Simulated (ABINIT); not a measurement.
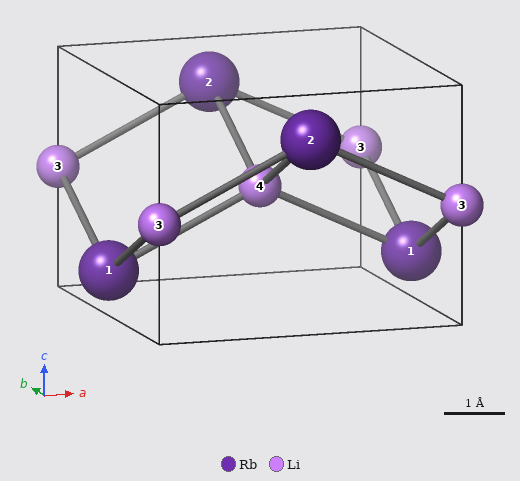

*The input geometry (ball-and-stick view of the cell of the calculation, seen slightly off an axis; atoms are numbered from 1 in the order of the input). An atom can appear more than once, as a periodic image.*

Near neighbours in the periodic cell (some may lie outside the picture): Rb has 4 Li at 2.99 Å; Li has 4 Rb at 2.99 Å.

**RbLi: positron calculation (part 1 of 2)**

- system: RbLi (P4/nmm, 4 atoms in the cell)
- method: Kohn-Sham DFT of a periodic cell, LDA, JTH PAW LDA v2.0, no spin polarisation (ABINIT 10.8.3)

The structure was built on a prototype by a generator; it need not be a known phase.

## What the program printed
```
.Version 10.8.3 of ABINIT
 DATASET    1 : space group P4/n m m (#129); Bravais tP (primitive tetrag.)
================================================================================
 Values of the parameters that define the memory need for DATASET  1.
     intxc =       0    ionmov =       0      iscf =      17    lmnmax =      13
     lnmax =       5     mgfft =      40  mpssoang =       3    mqgrid =    3001
     natom =       4  nloc_mem =       2    nspden =       1   nspinor =       1
    nsppol =       1      nsym =      16    n1xccc =       1    ntypat =       2
    occopt =       4   xclevel =       1
       mpw =        2500          nfft =       48000          nkpt =          18
 PAW method is used; the additional fine FFT grid is defined by:
   mgfftf=        54    nfftf =    116640
================================================================================
================================================================================

 DATASET    2 : space group P4/n m m (#129); Bravais tP (primitive tetrag.)
================================================================================
 Values of the parameters that define the memory need for DATASET  2.
     intxc =       0    ionmov =       0      iscf =      17    lmnmax =      13
     lnmax =       5     mgfft =      40  mpssoang =       3    mqgrid =    3001
     natom =       4  nloc_mem =       2    nspden =       1   nspinor =       1
    nsppol =       1      nsym =      16    n1xccc =       1    ntypat =       2
    occopt =       2   xclevel =       1
       mpw =        1238          nfft =       48000          nkpt =           1
 PAW method is used; the additional fine FFT grid is defined by:
   mgfftf=        54    nfftf =    116640
================================================================================
================================================================================

--------------------------------------------------------------------------------
------------- Echo of variables that govern the present computation ------------
--------------------------------------------------------------------------------
 -outvars: echo values of preprocessed input variables --------
            acell      1.0194874652E+01  1.0194874652E+01  7.8151050302E+00 Bohr
              amu      8.54678000E+01  6.94100000E+00
             ecut      1.60000000E+01 Hartree
           getden1          0
           getden2          1
              ixc           7
      ixcpositron1          1
      ixcpositron2         11
           jdtset        1    2
           kptopt1          1
           kptopt2          0
         kptrlatt        4    0    0      0    4    0      0    0    5
          kptrlen1     3.90755252E+01
          kptrlen2     3.00000000E+01
            natom           4
            nband1         16
            nband2          1
           ndtset           2
            ngfft          40      40      30
          ngfftdg          54      54      40
             nkpt1         18
             nkpt2          1
            nline1          4
            nline2         10
           nnsclo1          0
           nnsclo2          2
            nstep          80
             nsym          16
           ntypat           2
           occopt1          4
           occopt2          2
        optforces1          2
        optforces2          0
        optstress1          1
        optstress2          0
        pawecutdg      3.20000000E+01 Hartree
         positron1          0
         positron2          1
           prtden1          1
           prtden2          0
        prtebands           0
           prteig           0
            prtwf           0
           shiftk1     0.00000000E+00  0.00000000E+00  0.00000000E+00
           shiftk2     5.00000000E-01  5.00000000E-01  5.00000000E-01
          spgroup         129
           toldfe1     0.00000000E+00 Hartree
           toldfe2     1.00000000E-07 Hartree
           tolvrs1     1.00000000E-10
           tolvrs2     0.00000000E+00
           tsmear1     7.34986444E-03 Hartree
           tsmear2     1.00000000E-02 Hartree
            typat      1  1  2  2
           useylm           1
           xangst      0.0000000000E+00  2.6974476650E+00  7.7649329485E-01
                       2.6974476650E+00  0.0000000000E+00  3.3590821852E+00
                       0.0000000000E+00  0.0000000000E+00  2.0677877400E+00
                       2.6974476650E+00  2.6974476650E+00  2.0677877400E+00
            xcart      0.0000000000E+00  5.0974373258E+00  1.4673596659E+00
                       5.0974373258E+00  0.0000000000E+00  6.3477453644E+00
                       0.0000000000E+00  0.0000000000E+00  3.9075525151E+00
                       5.0974373258E+00  5.0974373258E+00  3.9075525151E+00
             xred      0.0000000000E+00  5.0000000000E-01  1.8775943000E-01
                       5.0000000000E-01  0.0000000000E+00  8.1224057000E-01
                       0.0000000000E+00  0.0000000000E+00  5.0000000000E-01
                       5.0000000000E-01  5.0000000000E-01  5.0000000000E-01
            znucl       37.00000    3.00000

================================================================================

 chkinp: Checking input parameters for consistency, jdtset=   1.

 chkinp: Checking input parameters for consistency, jdtset=   2.

================================================================================
== DATASET  1 ==================================================================

--- !DatasetInfo
iteration_state: {dtset: 1, }
dimensions: {natom: 4, nkpt: 18, mband: 16, nsppol: 1, nspinor: 1, nspden: 1, mpw: 2500, }
cutoff_energies: {ecut:  16.0, pawecutdg:  32.0, }
electrons: {nelect:   2.40000000E+01, charge:   0.00000000E+00, occopt:   4.00000000E+00, tsmear:   7.34986444E-03, }
meta: {optdriver: 0, ionmov: 0, optcell: 0, iscf: 17, paral_kgb: 0, }
...

 Exchange-correlation functional for the present dataset will be:
  LDA: Perdew-Wang 92 LSD fit to Ceperley-Alder data - ixc=7
  J.P.Perdew and Y.Wang, PRB 45, 13244 (1992)

 Real(R)+Recip(G) space primitive vectors, cartesian coordinates (Bohr,Bohr^-1):
 R(1)= 10.1948747  0.0000000  0.0000000  G(1)=  0.0980885  0.0000000  0.0000000
 R(2)=  0.0000000 10.1948747  0.0000000  G(2)=  0.0000000  0.0980885  0.0000000
 R(3)=  0.0000000  0.0000000  7.8151050  G(3)=  0.0000000  0.0000000  0.1279573
 Unit cell volume ucvol=  8.1226661E+02 bohr^3
 Angles (23,13,12)=  9.00000000E+01  9.00000000E+01  9.00000000E+01 degrees

 Coarse grid specifications (used for wave-functions):

 getcut: wavevector=  0.0000  0.0000  0.0000  ngfft=  40  40  30
         ecut(hartree)=     16.000   => boxcut(ratio)=   2.13187

 Fine grid specifications (used for densities):

 getcut: wavevector=  0.0000  0.0000  0.0000  ngfft=  54  54  40
         ecut(hartree)=     32.000   => boxcut(ratio)=   2.00995

--- Pseudopotential description ------------------------------------------------
- pspini: atom type   1  psp file is ./Rb.LDA_PW-JTH.xml
 Pseudopotential format is: paw10
 basis_size (lnmax)=  5 (lmn_size= 13), orbitals=   0   0   1   1   2
 Spheres core radius: rc_sph= 2.31324876
 Shapefunction is BESSEL type: shapef(r,l)=aa(1,l)*jl(q(1,l)*r)+aa(2,l)*jl(q(2,l)*r)
 Radius for shape functions =  1.75956284
 Compensation charge density is not taken into account in XC energy/potential

- pspini: atom type   2  psp file is ./Li.LDA_PW-JTH.xml
 Pseudopotential format is: paw10
 basis_size (lnmax)=  5 (lmn_size=  9), orbitals=   0   0   0   1   1
 Spheres core radius: rc_sph= 1.60264751
 Shapefunction is BESSEL type: shapef(r,l)=aa(1,l)*jl(q(1,l)*r)+aa(2,l)*jl(q(2,l)*r)
 Radius for shape functions =  1.30023672
 Compensation charge density is not taken into account in XC energy/potential

   2.66982768E+03                                ecore*ucvol(ha*bohr**3)
--------------------------------------------------------------------------------

================================================================================

--- !BeginCycle
iteration_state: {dtset: 1, }
solver: {iscf: 17, nstep: 80, nline: 4, wfoptalg: 10, }
tolerances: {tolvrs: 1.00E-10, }
...

     iter   Etot(hartree)      deltaE(h)  residm     nres2
 ETOT  1  -63.585914883110    -6.359E+01 4.012E-01 6.500E-01
 ETOT  2  -63.708936269662    -1.230E-01 1.219E-02 2.331E-01
 ETOT  3  -63.707606239345     1.330E-03 1.835E-03 7.145E-02
 ETOT  4  -63.706969042230     6.372E-04 7.650E-04 2.447E-03
 ETOT  5  -63.706923262994     4.578E-05 5.159E-04 3.721E-04
 ETOT  6  -63.706919788177     3.475E-06 2.370E-04 2.109E-05
 ETOT  7  -63.706919842572    -5.440E-08 4.919E-04 8.451E-06
 ETOT  8  -63.706919819862     2.271E-08 1.824E-04 3.895E-06
 ETOT  9  -63.706919785138     3.472E-08 3.131E-04 3.883E-07
 ETOT 10  -63.706919782984     2.154E-09 1.046E-04 2.020E-08
 ETOT 11  -63.706919782934     4.976E-11 1.583E-04 3.068E-09
 ETOT 12  -63.706919782915     1.869E-11 5.131E-05 1.414E-10
 ETOT 13  -63.706919782916    -5.684E-14 7.186E-05 2.246E-11

 At SCF step   13       nres2   =  2.25E-11 < tolvrs=  1.00E-10 =>converged.

 Cartesian components of stress tensor (hartree/bohr^3)
  sigma(1 1)= -2.53220230E-04  sigma(3 2)=  0.00000000E+00
  sigma(2 2)= -2.53220230E-04  sigma(3 1)=  0.00000000E+00
  sigma(3 3)= -1.50649900E-04  sigma(2 1)=  0.00000000E+00

--- !ResultsGS
iteration_state: {dtset: 1, }
comment   : Summary of ground state results
lattice_vectors:
- [ 10.1948747,   0.0000000,   0.0000000, ]
- [  0.0000000,  10.1948747,   0.0000000, ]
- [  0.0000000,   0.0000000,   7.8151050, ]
lattice_lengths: [  10.19487,   10.19487,    7.81511, ]
lattice_angles: [ 90.000,  90.000,  90.000, ] # degrees, (23, 13, 12)
lattice_volume:   8.1226661E+02
convergence: {deltae: -5.684E-14, res2:  2.246E-11, residm:  7.186E-05, diffor: null, }
etotal    :  -6.37069198E+01
entropy   :   0.00000000E+00
fermie    :   4.60688215E-02
cartesian_stress_tensor: # hartree/bohr^3
- [ -2.53220230E-04,   0.00000000E+00,   0.00000000E+00, ]
- [  0.00000000E+00,  -2.53220230E-04,   0.00000000E+00, ]
- [  0.00000000E+00,   0.00000000E+00,  -1.50649900E-04, ]
pressure_GPa:   6.4441E+00
xred      :
- [  0.0000E+00,   5.0000E-01,   1.8776E-01, Rb]
- [  5.0000E-01,   0.0000E+00,   8.1224E-01, Rb]
- [  0.0000E+00,   0.0000E+00,   5.0000E-01, Li]
- [  5.0000E-01,   5.0000E-01,   5.0000E-01, Li]
cartesian_forces: # hartree/bohr
- [ -0.00000000E+00,  -3.86890929E-32,  -1.40542534E-02, ]
- [ -0.00000000E+00,   1.16067279E-31,   1.40542534E-02, ]
- [ -0.00000000E+00,  -3.86890929E-32,  -0.00000000E+00, ]
- [ -0.00000000E+00,  -3.86890929E-32,  -0.00000000E+00, ]
force_length_stats: {min:   3.86890929E-32, max:   1.40542534E-02, mean:   7.02712670E-03, }
...

 Integrated electronic density in atomic spheres:
 ------------------------------------------------
 Atom  Sphere_radius  Integrated_density
    1        2.31325          6.90340325
    2        2.31325          6.90340325
    3        1.60265          2.05672723
    4        1.60265          2.05672723

================================================================================

 ----iterations are completed or convergence reached----

 Mean square residual over all n,k,spin=   30.625E-08; max=  71.862E-06
 reduced coordinates (array xred) for    4 atoms
       0.000000000000      0.500000000000      0.187759430000
       0.500000000000      0.000000000000      0.812240570000
       0.000000000000      0.000000000000      0.500000000000
       0.500000000000      0.500000000000      0.500000000000
 rms dE/dt=  4.4840E-02; max dE/dt=  1.0984E-01; dE/dt below (all hartree)
    1       0.000000000000      0.000000000000      0.109835466393
    2       0.000000000000     -0.000000000000     -0.109835466393
    3       0.000000000000      0.000000000000      0.000000000000
    4       0.000000000000      0.000000000000      0.000000000000

 cartesian coordinates (angstrom) at end:
    1      0.00000000000000     2.69744766500000     0.77649329484678
    2      2.69744766500000     0.00000000000000     3.35908218515322
    3      0.00000000000000     0.00000000000000     2.06778774000000
    4      2.69744766500000     2.69744766500000     2.06778774000000

 cartesian forces (hartree/bohr) at end:
    1     -0.00000000000000    -0.00000000000000    -0.01405425339367
    2     -0.00000000000000     0.00000000000000     0.01405425339367
    3     -0.00000000000000    -0.00000000000000    -0.00000000000000
    4     -0.00000000000000    -0.00000000000000    -0.00000000000000
 frms,max,avg= 5.7376249E-03 1.4054253E-02   0.000E+00  0.000E+00  0.000E+00 h/b
```

Time and hardware: the ABINIT run behind this (4 atoms in its input) took 30 s of wall time on one thread of Arm Neoverse V1. Launch command: `abinit run.abi > log 2>&1`. The host was shared with other jobs.
